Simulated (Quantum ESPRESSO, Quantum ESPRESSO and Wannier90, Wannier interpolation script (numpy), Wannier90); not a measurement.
**1T HfTe2 monolayer: spin Hall conductivity from Wannier functions**

Aim: the intrinsic spin Hall conductivity of 1T HfTe2 monolayer and its change with filling.

Program: Quantum ESPRESSO and Wannier90. Level of theory: PBE, plane waves, spinors with spin–orbit coupling; Wannier interpolation. Results are calculated unless marked as measured.

**1. The structure**

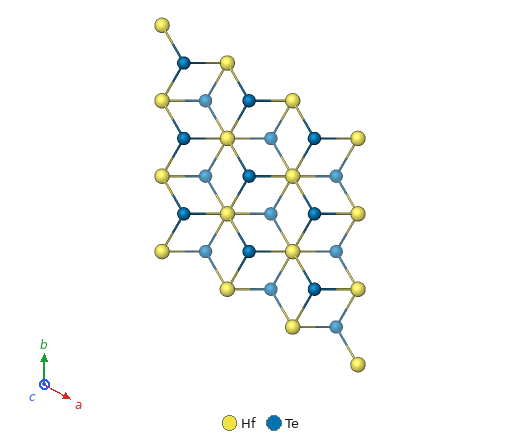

The cell as given, from above (hafnium yellow, tellurium blue). 3×3×1 cells are drawn. Some periodic images of atoms are drawn too.

The cell holds 3 atoms: 1 Hf and 2 Te. Cell: a = 4.294 Å, b = 4.294 Å, c = 16.610 Å, α = 90.0°, β = 90.0°, γ = 120.0°. own sheet built from covalent radii, 13 A of vacuum; start for a relaxation. Vacuum lies along c.

 

**2. Coarse relaxation**

The built sheet is only a guess, so atoms and in-plane cell are relaxed first, cheaply: no spin–orbit coupling and a coarse mesh. The height of the cell is held.

The input, relax.in:

```
&control
  calculation = 'vc-relax', prefix = 'w', outdir = './tmp', pseudo_dir = './pseudo', forc_conv_thr = 2e-03, etot_conv_thr = 1e-5, nstep = 45
/
&system
  ibrav = 0, nat = 3, ntyp = 2
  ecutwfc = 72
  occupations = 'smearing', smearing = 'fd', degauss = 0.003675
/
&electrons
  conv_thr = 1e-09, mixing_beta = 0.4, electron_maxstep = 100
/
&ions
/
&cell
  cell_dofree = '2Dxy', press_conv_thr = 2.0
/
CELL_PARAMETERS angstrom
 4.2943600000 0.0000000000 0.0000000000
 -2.1471800000 3.7190250000 0.0000000000
 0.0000000000 0.0000000000 16.6100000000
ATOMIC_SPECIES
 Hf 1.0 Hf.upf
 Te 1.0 Te.upf
ATOMIC_POSITIONS crystal
 Hf 0.0000000000 0.0000000000 0.5000000000
 Te 0.3333333300 0.6666666700 0.6087318600
 Te 0.6666666700 0.3333333300 0.3912681400
K_POINTS automatic
 5 5 1 0 0 0
```

Run with:

```console
OMP_NUM_THREADS=1 mpirun -n 4 pw.x -nk 4 -in relax.in > relax.out
```

The program printed:

```text
[excerpt: banner, timings and solver notes left out]
Program PWSCF v.7.5 starts
     bravais-lattice index     =            0
     lattice parameter (alat)  =       8.1152  a.u.
     unit-cell volume          =    1790.1680 (a.u.)^3
     number of atoms/cell      =            3
     number of atomic types    =            2
     number of electrons       =        44.00
     number of Kohn-Sham states=           26
[...]
Called by electrons:
     Called by c_bands:
     Called by *egterg:
     Called by h_psi:
                                        0.00s GPU  (    1513 calls)
     General routines
     Parallel routines
=------------------------------------------------------------------------------=
   JOB DONE.
=------------------------------------------------------------------------------=
=------------------------------------------------------------------------------=
   JOB DONE.
=------------------------------------------------------------------------------=
[key lines of the parts left out:]
!    total energy              =    -532.43974414 Ry
the Fermi energy is     1.2543 ev
convergence has been achieved in  14 iterations
```

Run time: 4.1 min. Hardware: 4 MPI ranks of Arm Neoverse V2, shared host; 16 min of CPU time.

Over 14 geometries the lattice constant goes from 4.294 to 3.962 Å and the thickness between the outer atoms from 3.61 to 3.56 Å; the total force ends at 0.0011 eV/Å.

**3. Relaxation**

A finer mesh and a tighter force limit finish the relaxation; a new start also renews the basis for the changed cell.

The input, relax.in:

```
&control
  calculation = 'vc-relax', prefix = 'w', outdir = './tmp', pseudo_dir = './pseudo', forc_conv_thr = 4e-04, etot_conv_thr = 1e-5, nstep = 45
/
&system
  ibrav = 0, nat = 3, ntyp = 2
  ecutwfc = 72
  occupations = 'smearing', smearing = 'fd', degauss = 0.003675
/
&electrons
  conv_thr = 1e-09, mixing_beta = 0.4, electron_maxstep = 100
/
&ions
/
&cell
  cell_dofree = '2Dxy', press_conv_thr = 0.5
/
CELL_PARAMETERS angstrom
 3.9620344612 0.0000000000 0.0000000000
 -1.9810172306 3.4312224941 0.0000000000
 0.0000000000 0.0000000000 16.6100000000
ATOMIC_SPECIES
 Hf 1.0 Hf.upf
 Te 1.0 Te.upf
ATOMIC_POSITIONS crystal
 Hf -0.0000000000 -0.0000000000 0.5000000000
 Te 0.3333333333 0.6666666667 0.6073089900
 Te 0.6666666667 0.3333333333 0.3926910100
K_POINTS automatic
 7 7 1 0 0 0
```

The program printed:

```text
[excerpt: banner, timings and solver notes left out]
[banner, memory and clock lines left out]
     bravais-lattice index     =            0
     lattice parameter (alat)  =       7.4872  a.u.
     unit-cell volume          =    1523.8189 (a.u.)^3
     number of atoms/cell      =            3
     number of atomic types    =            2
     number of electrons       =        44.00
     number of Kohn-Sham states=           26
[...]
total   stress  (Ry/bohr**3)                   (kbar)     P=        0.19
   0.00000177  -0.00000000   0.00000000            0.26       -0.00        0.00
  -0.00000000   0.00000177   0.00000000           -0.00        0.26        0.00
  -0.00000000  -0.00000000   0.00000043           -0.00       -0.00        0.06
     XML data file, charge density, pseudopotentials, collected wavefunctions
                                        0.00s GPU  (     762 calls)
                                        0.00s GPU  (     762 calls)
[key lines of the parts left out:]
!    total energy              =    -532.44259681 Ry
the Fermi energy is     1.1978 ev
convergence has been achieved in  15 iterations
```

Wall time 2 min (4 MPI ranks); 8.1 min of CPU time.

Over 8 geometries the lattice constant goes from 3.962 to 3.974 Å and the thickness between the outer atoms from 3.56 to 3.54 Å; the total force ends at 0.014 eV/Å.

**4. SCF on spinors**

A spin Hall current needs spin–orbit coupling here, so the states are spinors from the start. The run fixes the density and the energy scale for the windows of the Wannier step.

The input, scf.in:

```
&control
  calculation = 'scf', prefix = 'w', outdir = './tmp', pseudo_dir = './pseudo'
/
&system
  ibrav = 0, nat = 3, ntyp = 2
  ecutwfc = 68
  occupations = 'smearing', smearing = 'fd', degauss = 0.003675
  nbnd = 59
  noncolin = .true., lspinorb = .true.
/
&electrons
  conv_thr = 1e-09, mixing_beta = 0.4, mixing_mode = 'plain', electron_maxstep = 100
/
CELL_PARAMETERS angstrom
 3.97432349 0.00000000 0.00000000
 -1.98716175 3.44186511 0.00000000
 0.00000000 0.00000000 16.61000000
ATOMIC_SPECIES
 Hf 1.0 Hf.upf
 Te 1.0 Te.upf
ATOMIC_POSITIONS crystal
 Hf -0.00000000 -0.00000000 0.50000000
 Te 0.33333333 0.66666667 0.60668289
 Te 0.66666667 0.33333333 0.39331711
K_POINTS automatic
 6 6 1 0 0 0
```

Run with:

```console
OMP_NUM_THREADS=1 mpirun -n 4 pw.x -nk 4 -in scf.in > scf.out
```

The program printed:

```text
[excerpt: banner, timings and solver notes left out]
[banner, memory and clock lines left out]
     bravais-lattice index     =            0
     lattice parameter (alat)  =       7.5104  a.u.
     unit-cell volume          =    1533.2864 (a.u.)^3
     number of atoms/cell      =            3
     number of atomic types    =            2
     number of electrons       =        44.00
     number of Kohn-Sham states=           59
     kinetic-energy cutoff     =      68.0000  Ry
     charge density cutoff     =     272.0000  Ry
     scf convergence threshold =      1.0E-09
     mixing beta               =       0.4000
     number of iterations used =            8  plain     mixing
     Exchange-correlation= PBE
                           (   1   4   3   4   0   0   0)
     Non magnetic calculation with spin-orbit
     celldm(1)=   7.510383  celldm(2)=   0.000000  celldm(3)=   0.000000
     celldm(4)=   0.000000  celldm(5)=   0.000000  celldm(6)=   0.000000
     crystal axes: (cart. coord. in units of alat)
               a(1) = (   1.000000   0.000000   0.000000 )
               a(2) = (  -0.500000   0.866025   0.000000 )
               a(3) = (   0.000000   0.000000   4.179328 )
     reciprocal axes: (cart. coord. in units 2 pi/alat)
               b(1) = (  1.000000  0.577350 -0.000000 )
               b(2) = (  0.000000  1.154701  0.000000 )
               b(3) = (  0.000000 -0.000000  0.239273 )
     PseudoPot. # 1 for Hf read from file:
     ./pseudo/Hf.upf
     Pseudo is Norm-conserving + core correction, Zval = 12.0
     Generated using ONCVPSP code by D. R. Hamann
     PseudoPot. # 2 for Te read from file:
     ./pseudo/Te.upf
     Pseudo is Norm-conserving + core correction, Zval = 16.0
     Generated using ONCVPSP code by D. R. Hamann
     atomic species   valence    mass     pseudopotential
     Hf               12.00     1.00000     Hf( 1.00)
     Te               16.00     1.00000     Te( 1.00)
     12 Sym. Ops., with inversion, found
   Cartesian axes
     site n.     atom                  positions (alat units)
         1        Hf     tau(   1) = (   0.0000000   0.0000000   2.0896638  )
         2        Te     tau(   2) = (  -0.0000000   0.5773503   2.5355266  )
         3        Te     tau(   3) = (   0.5000000   0.2886751   1.6438011  )
     number of k points=     7  Fermi-Dirac smearing, width (Ry)=  0.0037
                       cart. coord. in units 2pi/alat
        k(    1) = (   0.0000000   0.0000000   0.0000000), wk =   0.0277778
[... cut ...]
   -35.9964 -35.9964 -35.9163 -35.9163 -34.5517 -34.5517 -34.5510 -34.5510
   -34.5411 -34.5411 -34.5368 -34.5368 -34.5276 -34.5276 -34.5265 -34.5265
   -28.2186 -28.2186 -28.1610 -28.1610  -9.4677  -9.4677  -9.2343  -9.2343
    -3.7956  -3.7956  -2.4911  -2.4911  -1.4164  -1.4164  -0.9524  -0.9524
    -0.7641  -0.7641   0.2311   0.2311   1.2348   1.2348   3.5292   3.5292
     3.7863   3.7863   4.7401   4.7401   5.5010   5.5010   5.5333   5.5333
     6.4018   6.4018   6.8389
          k = 0.1667 0.2887 0.0000 ( 14526 PWs)   bands (ev):
   -61.6369 -61.6369 -36.0300 -36.0300 -36.0141 -36.0141 -36.0055 -36.0055
   -35.9977 -35.9977 -35.9100 -35.9100 -34.5532 -34.5532 -34.5504 -34.5504
   -34.5418 -34.5418 -34.5379 -34.5379 -34.5287 -34.5287 -34.5262 -34.5262
   -28.1932 -28.1932 -28.1649 -28.1649  -9.9796  -9.9796  -9.4845  -9.4845
    -2.5915  -2.5915  -2.2252  -2.2252  -1.6526  -1.6526  -0.9038  -0.9038
    -0.5602  -0.5602   0.1815   0.1815   2.2326   2.2326   2.7238   2.7238
     3.6771   3.6771   4.3452   4.3452   5.0820   5.0820   6.3865   6.3865
     6.8400   6.8401   6.9596
          k = 0.1667 0.4811 0.0000 ( 14523 PWs)   bands (ev):
   -61.6363 -61.6363 -36.0322 -36.0322 -36.0134 -36.0134 -36.0016 -36.0016
   -35.9971 -35.9971 -35.9163 -35.9163 -34.5519 -34.5519 -34.5507 -34.5507
   -34.5417 -34.5417 -34.5360 -34.5360 -34.5282 -34.5282 -34.5261 -34.5261
   -28.2138 -28.2138 -28.1659 -28.1659  -9.4369  -9.4369  -9.2846  -9.2846
    -3.3479  -3.3479  -2.4493  -2.4493  -1.5124  -1.5124  -1.1944  -1.1944
    -1.0983  -1.0983  -0.4799  -0.4799   2.1802   2.1802   3.2541   3.2541
     3.6928   3.6928   4.5586   4.5586   5.4596   5.4596   6.0956   6.0956
     6.7905   6.7905   7.3407
          k = 0.3333 0.5774 0.0000 ( 14520 PWs)   bands (ev):
   -61.6361 -61.6361 -36.0327 -36.0327 -36.0135 -36.0135 -35.9996 -35.9996
   -35.9974 -35.9974 -35.9184 -35.9184 -34.5513 -34.5513 -34.5510 -34.5510
   -34.5420 -34.5420 -34.5348 -34.5348 -34.5284 -34.5284 -34.5259 -34.5259
   -28.2163 -28.2163 -28.1706 -28.1706  -9.2490  -9.2490  -9.2000  -9.2000
    -3.0446  -3.0446  -2.5507  -2.5507  -2.3440  -2.3440  -1.3439  -1.3439
    -0.9521  -0.9521  -0.9273  -0.9273   2.7311   2.7311   3.1589   3.1589
     3.4289   3.4289   5.0021   5.0021   5.0054   5.0054   5.9530   5.9530
     7.5464   7.5465   7.8090
     the Fermi energy is     1.2281 ev
!    total energy              =    -532.49314625 Ry
     estimated scf accuracy    <          5.5E-10 Ry
     smearing contrib. (-TS)   =      -0.00075738 Ry
     internal energy E=F+TS    =    -532.49238887 Ry
     The total energy is F=E-TS. E is the sum of the following terms:
     one-electron contribution =   -1372.89839418 Ry
     hartree contribution      =     686.51298304 Ry
     xc contribution           =    -126.99463310 Ry
     ewald contribution        =     280.88765538 Ry
     convergence has been achieved in  11 iterations
     XML data file, charge density, pseudopotentials, collected wavefunctions
                                        0.00s GPU  (     133 calls)
                                        0.00s GPU  (     133 calls)
```

The job ended after 68 s (4 MPI ranks).

This step gave:

- Fermi energy: 1.228 eV

The run, held to time reversal, converged; its Fermi energy lies at 1.23 eV on this program's zero.

**5. Reference path**

A path that lies mostly off the mesh serves as the test of the interpolation.

The input, bands.in:

```
&control
  calculation = 'bands', prefix = 'w', outdir = './tmp', pseudo_dir = './pseudo', verbosity = 'low'
/
&system
  ibrav = 0, nat = 3, ntyp = 2
  ecutwfc = 68
  occupations = 'smearing', smearing = 'fd', degauss = 0.003675
  nbnd = 59
  noncolin = .true., lspinorb = .true.
/
&electrons
  conv_thr = 1e-09, mixing_beta = 0.4, mixing_mode = 'plain', electron_maxstep = 100, diago_full_acc = .true.
/
CELL_PARAMETERS angstrom
 3.97432349 0.00000000 0.00000000
 -1.98716175 3.44186511 0.00000000
 0.00000000 0.00000000 16.61000000
ATOMIC_SPECIES
 Hf 1.0 Hf.upf
 Te 1.0 Te.upf
ATOMIC_POSITIONS crystal
 Hf -0.00000000 -0.00000000 0.50000000
 Te 0.33333333 0.66666667 0.60668289
 Te 0.66666667 0.33333333 0.39331711
K_POINTS crystal_b
4
 0.00000000 0.00000000 0.00000000 10
 0.50000000 0.00000000 0.00000000 10
 0.33333333 0.33333333 0.00000000 10
 0.00000000 0.00000000 0.00000000 10
```

Run with:

```console
OMP_NUM_THREADS=1 mpirun -n 4 pw.x -nk 4 -in bands.in > bands.out
```

The program printed:

```text
[excerpt: banner, timings and solver notes left out]
[banner, memory and clock lines left out]
     bravais-lattice index     =            0
     lattice parameter (alat)  =       7.5104  a.u.
     unit-cell volume          =    1533.2864 (a.u.)^3
     number of atoms/cell      =            3
     number of atomic types    =            2
     number of electrons       =        44.00
     number of Kohn-Sham states=           59
     kinetic-energy cutoff     =      68.0000  Ry
     charge density cutoff     =     272.0000  Ry
     Exchange-correlation= PBE
[...]
-35.9977 -35.9977 -35.9006 -35.9006 -34.5544 -34.5544 -34.5499 -34.5499
   -34.5425 -34.5425 -34.5419 -34.5419 -34.5299 -34.5299 -34.5264 -34.5264
   -28.1690 -28.1690 -28.1531 -28.1531 -10.7147 -10.7147  -9.7289  -9.7289
    -3.2644  -3.2644  -0.9848  -0.9848  -0.7340  -0.7340  -0.3733  -0.3733
     1.2537   1.2537   1.8781   1.8781   2.0124   2.0124   2.1526   2.1526
     2.3671   2.3671   4.9342   4.9342   5.1665   5.1665   5.4733   5.4733
     5.6596   5.6596   5.9426
     XML data file, pseudopotentials, collected wavefunctions
                                        0.00s GPU  (     519 calls)
                                        0.00s GPU  (     519 calls)
```

It took 3.1 min on 4 MPI ranks.

**6. Non-self-consistent run**

This interface needs every point of a uniform mesh, without symmetry, and many empty states for the outer window.

The input, nscf.in:

```
&control
  calculation = 'nscf', prefix = 'w', outdir = './tmp', pseudo_dir = './pseudo', verbosity = 'low'
/
&system
  ibrav = 0, nat = 3, ntyp = 2
  ecutwfc = 68
  occupations = 'smearing', smearing = 'fd', degauss = 0.003675
  nbnd = 122
  noncolin = .true., lspinorb = .true.
  nosym = .true., noinv = .true.
/
&electrons
  conv_thr = 1e-09, mixing_beta = 0.4, mixing_mode = 'plain', electron_maxstep = 100, diago_full_acc = .true.
/
CELL_PARAMETERS angstrom
 3.97432349 0.00000000 0.00000000
 -1.98716175 3.44186511 0.00000000
 0.00000000 0.00000000 16.61000000
ATOMIC_SPECIES
 Hf 1.0 Hf.upf
 Te 1.0 Te.upf
ATOMIC_POSITIONS crystal
 Hf -0.00000000 -0.00000000 0.50000000
 Te 0.33333333 0.66666667 0.60668289
 Te 0.66666667 0.33333333 0.39331711
K_POINTS crystal
16
 0.0000000000 0.0000000000 0.0000000000 0.06250000
 0.0000000000 0.2500000000 0.0000000000 0.06250000
 0.0000000000 0.5000000000 0.0000000000 0.06250000
 ... (the rest of the uniform mesh)
```

Run with:

```console
OMP_NUM_THREADS=1 mpirun -n 4 pw.x -nk 4 -in nscf.in > nscf.out
```

The program printed:

```text
[excerpt: banner, timings and solver notes left out]
[banner, memory and clock lines left out]
     bravais-lattice index     =            0
     lattice parameter (alat)  =       7.5104  a.u.
     unit-cell volume          =    1533.2864 (a.u.)^3
     number of atoms/cell      =            3
     number of atomic types    =            2
     number of electrons       =        44.00
     number of Kohn-Sham states=          122
     kinetic-energy cutoff     =      68.0000  Ry
     charge density cutoff     =     272.0000  Ry
[...]
12.6397  12.6397  13.3319  13.3319  14.4888  14.4888  14.9959  14.9959
    15.1114  15.1114  15.3624  15.3624  15.3884  15.3884  16.0954  16.0954
    16.1959  16.1959  16.3212  16.3212  16.9615  16.9615  17.4443  17.4443
    17.7071  17.7071  17.8737  17.8737  18.0243  18.0243  18.5114  18.5114
    19.2895  19.2895
     the Fermi energy is     1.2392 ev
     (compare with:     1.2281 eV, computed in scf)
     XML data file, pseudopotentials, collected wavefunctions
                                        0.00s GPU  (     324 calls)
                                        0.00s GPU  (     324 calls)
```

Elapsed: 5.2 min, on 4 MPI ranks; 21 min of CPU time.

**7. The interface to Wannier90**

Overlaps between neighbouring points give spreads and the position operator; the spin matrices serve the spin current.

The input, pw2wan.in:

```
&inputpp
  outdir = './tmp', prefix = 'w', seedname = 'w'
  write_mmn = .true., write_amn = .true., write_spn = .true., spn_formatted = .true.
/
```

Run with:

```console
OMP_NUM_THREADS=1 mpirun -n 4 pw2wannier90.x -in pw2wan.in > pw2wannier90.out
```

The program printed:

```text
[excerpt: banner, timings and solver notes left out]
[banner, memory and clock lines left out]
     Reading nscf_save data
     ./tmp/w.save/
     IMPORTANT: XC functional enforced from input :
     Exchange-correlation= PBE
                           (   1   4   3   4   0   0   0)
     Any further DFT definition will be discarded
     Please, verify this is what you really want
     Reading collected, re-writing distributed wavefunctions
      Spin CASE ( non-collinear )
  Wannier mode is: standalone
  -----------------
  *** Reading nnkp
  -----------------
[...]
0.000000    0.000000    2.089664  2  1  1    1.000000
[... cut ...]
  *** Compute  A projections
  Number of local k points =       16
  AMN calculated
  ---------------
  *** Compute  M
  ---------------
  Number of local k points =       16
  MMN calculated
  ------------------
  *** Compute  Spin
  ------------------
  Number of local k points =       16
  SPIN calculated
  *** Orbital terms are not computed
  *** SHC terms are not computed
  ----------------
  *** Write bands
  ----------------
  *** Plot info is not printed
  *** Parity info is not printed
  ------------
  *** Stop pp
  ------------
     Internal routines:
     Internal routines:
```

The job ended after 33 s (4 MPI ranks; 2.2 min of CPU time).

(Continued in part 2 of 3.)

[Logs and program files are shortened in this print: banners, set-up blocks, solver, clock and traceback lines can be left out without a mark of their own.]

[Logs are printed without paths, hosts, clocks, repeated set-up lines and the standing remarks that a program may print on its own settings, such as how far it seeks lower states.]

[Hosts, paths, dates, database ids (printed as entryN), source tags and the programs' standing remarks are cut or masked in the printed files.]

[Where a cell is said to come from a database of computed structures, the database is the Materials Project.]

[Lattice constants of own cells that a recipe calls measured were typed without a cited source.]
